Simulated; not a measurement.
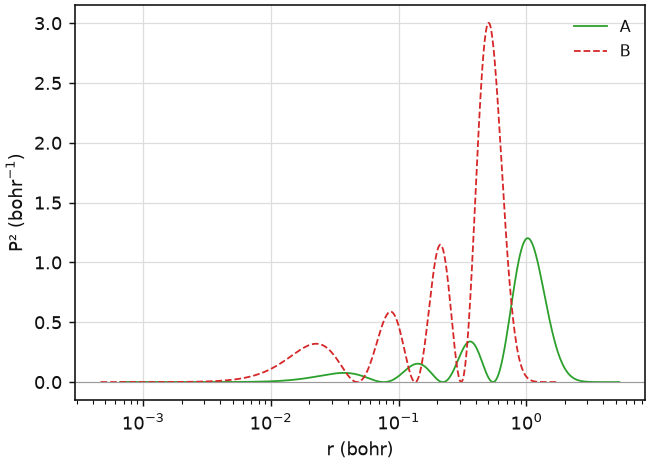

Two nuclei with the same 73 electrons, [Xe] 4f14 5d5 (high spin), were computed: Mt³⁶⁺; Os³⁺. Method: scalar-relativistic Kohn-Sham, r2SCAN, spin-polarised, spherical densities, finite nucleus; computed with the in-house radial solver.

The plot shows P² of the 5p down orbital in both runs (large components where relativistic).

Which curve belongs to which run?

Answer. A is Os³⁺ (⟨r⟩ = 1.15 bohr, eigenvalue −80.2 eV); B is Mt³⁶⁺ (⟨r⟩ = 0.511 bohr, eigenvalue −1452 eV). The larger nuclear charge pulls the orbital in.

Time and hardware: of two timed runs behind this, the shorter took 0.23 s of wall time and the longer 0.24 s, on one thread (processor not recorded).
